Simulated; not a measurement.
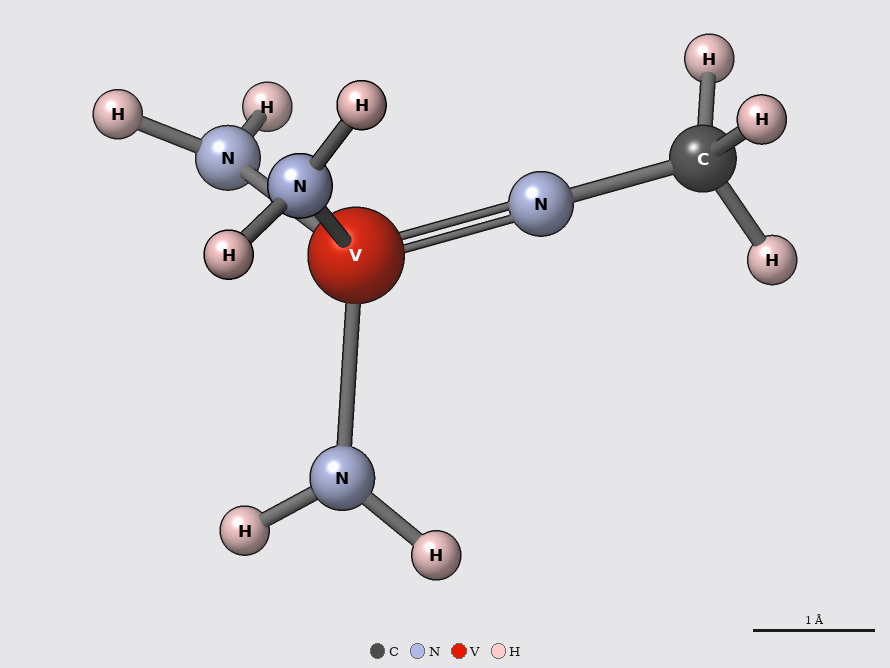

Starting geometry of the run.

The calculation was set up as follows.

```yaml
crystal:
  periodic: [false, false, false]
  atoms:
    - {symbol: C, position_ang: [-1.341174, 1.132771, 1.677035]}
    - {symbol: N, position_ang: [-0.560862, 0.473784, 0.701351]}
    - {symbol: V, position_ang: [0.330399, -0.279018, -0.413067]}
    - {symbol: N, position_ang: [-0.414572, -1.945924, -0.717609]}
    - {symbol: N, position_ang: [2.054799, -0.440407, 0.240174]}
    - {symbol: N, position_ang: [0.306550, 0.742070, -1.956816]}
    - {symbol: H, position_ang: [-0.705788, 1.573468, 2.454630]}
    - {symbol: H, position_ang: [-1.932928, 1.938674, 1.226556]}
    - {symbol: H, position_ang: [-2.034014, 0.434433, 2.161680]}
    - {symbol: H, position_ang: [-1.336622, -2.239342, -0.435196]}
    - {symbol: H, position_ang: [0.177391, -2.749691, -0.875894]}
    - {symbol: H, position_ang: [2.847940, -0.327880, -0.376089]}
    - {symbol: H, position_ang: [2.335260, -0.312936, 1.199925]}
    - {symbol: H, position_ang: [0.265966, 0.297544, -2.863608]}
    - {symbol: H, position_ang: [0.007653, 1.702444, -2.023060]}
basis:
  gaussian: {orbitals: def2-SVP}
hamiltonian: {xc: {name: revPBE}, dispersion: d3bjatm}
md: {timestep: 1 fs, n_steps: 20, ensemble: nvt_langevin, temperature: 700, initial_velocities: maxwell_boltzmann, friction: 0.01, seed: 518}
```

Command:

```sh
dft run in.yaml --threads 4 --pin off --events-out ev --progress --plain --max-ram 41984MiB --backend cpu
```

Output (its end):

```
mean field -32820.35061048 eV, -1206.1256385023 hartree, gradient 2.0e-5 eV, S^2 0.000000; 0 other end points of the search recorded, 0 dependent functions left out
the calculation of the forces begins
reference -32820.35068845 eV, -1206.1256413678 hartree; 33, 33 occupied and 113, 113 virtual orbitals, 1750 factors
md step    17: t =    17.00 fs  T =   399.9 K  F+E_penalty+E_count = -32821.12921032 eV  E_kin = 0.775380 eV  (37 SCF iters, 3 dispersion substeps)
these checks for a lower state are left out or cut short: starts, cluster_reference, orbital_swaps, neighbouring_geometries, increment
1750 factors; their error is unknown
mean field -32820.40209201 eV, -1206.1275304140 hartree, gradient 2.0e-5 eV, S^2 0.000000; 0 other end points of the search recorded, 0 dependent functions left out
the calculation of the forces begins
reference -32820.40217106 eV, -1206.1275333188 hartree; 33, 33 occupied and 113, 113 virtual orbitals, 1750 factors
md step    18: t =    18.00 fs  T =   402.5 K  F+E_penalty+E_count = -32821.18052298 eV  E_kin = 0.780487 eV  (37 SCF iters, 3 dispersion substeps)
these checks for a lower state are left out or cut short: starts, cluster_reference, orbital_swaps, neighbouring_geometries, increment
1750 factors; their error is unknown
mean field -32820.36453509 eV, -1206.1261502223 hartree, gradient 2.0e-5 eV, S^2 0.000000; 0 other end points of the search recorded, 0 dependent functions left out
the calculation of the forces begins
reference -32820.36461487 eV, -1206.1261531545 hartree; 33, 33 occupied and 113, 113 virtual orbitals, 1750 factors
md step    19: t =    19.00 fs  T =   405.0 K  F+E_penalty+E_count = -32821.14255441 eV  E_kin = 0.785212 eV  (37 SCF iters, 3 dispersion substeps)
these checks for a lower state are left out or cut short: starts, cluster_reference, orbital_swaps, neighbouring_geometries, increment
1750 factors; their error is unknown
mean field -32820.28497611 eV, -1206.1232264838 hartree, gradient 2.0e-5 eV, S^2 0.000000; 0 other end points of the search recorded, 0 dependent functions left out
the calculation of the forces begins
reference -32820.28505619 eV, -1206.1232294268 hartree; 33, 33 occupied and 113, 113 virtual orbitals, 1750 factors
1750 factors; their error is unknown
mean field -32820.28497611 eV, -1206.1232264838 hartree, gradient 2.4e-5 eV, S^2 0.000000; 1 other end points of the search recorded, 0 dependent functions left out
the calculation of the forces begins
reference -32820.28505619 eV, -1206.1232294268 hartree; 33, 33 occupied and 113, 113 virtual orbitals, 1750 factors
md step    20: t =    20.00 fs  T =   366.3 K  F+E_penalty+E_count = -32821.06168161 eV  E_kin = 0.710169 eV  (25 SCF iters, 3 dispersion substeps)
Total energy: -32821.06176169 eV, -1206.1517728274 hartree
Atom 0 at    -1.375525     1.346220     1.561525 Å, force    -0.060808     0.556657    -2.947267 eV/Å
Atom 1 at    -0.676742     0.514862     0.635895 Å, force     1.306046    -0.987167    -0.151491 eV/Å
Atom 2 at     0.353205    -0.311415    -0.382450 Å, force    -0.988705     1.188610     0.268427 eV/Å
Atom 3 at    -0.540763    -1.924163    -0.768914 Å, force    -1.337402     2.435685     1.408686 eV/Å
Atom 4 at     2.166641    -0.522710     0.182241 Å, force    -2.335860    -0.331437     0.938947 eV/Å
Atom 5 at     0.349991     0.889657    -1.829767 Å, force    -0.086178    -0.818490    -0.673570 eV/Å
Atom 6 at    -0.724477     1.813039     2.268764 Å, force     0.894168     0.837537     0.952090 eV/Å
Atom 7 at    -1.942847     2.111607     0.932555 Å, force     0.425969    -0.096889     0.676334 eV/Å
Atom 8 at    -2.128097     0.811600     2.075296 Å, force    -1.406001    -1.171644     1.125099 eV/Å
Atom 9 at    -1.451114    -2.286801    -0.448950 Å, force     0.399697     0.134610    -0.166078 eV/Å
Atom 10 at     0.014009    -2.589619    -1.201751 Å, force     1.454648    -2.321352    -1.270890 eV/Å
Atom 11 at     3.023373    -0.465896    -0.333512 Å, force     0.905126     0.126143    -0.152213 eV/Å
Atom 12 at     2.215353    -0.712768     1.199333 Å, force     0.688840     0.087702    -0.504405 eV/Å
Atom 13 at     0.262666     0.432094    -2.751021 Å, force     0.466493    -0.406107    -0.066977 eV/Å
Atom 14 at    -0.321622     1.636365    -1.967539 Å, force    -0.326033     0.766140     0.563310 eV/Å
Dipole moment:    -0.153650    -0.115046    -0.005653 e Å
```

The calculation finished and met its thresholds.

The run behind this (15 atoms in its input) took 33 s on 4 threads of AMD EPYC 7R13. The host was shared, so the time is rough. The program was a development build.
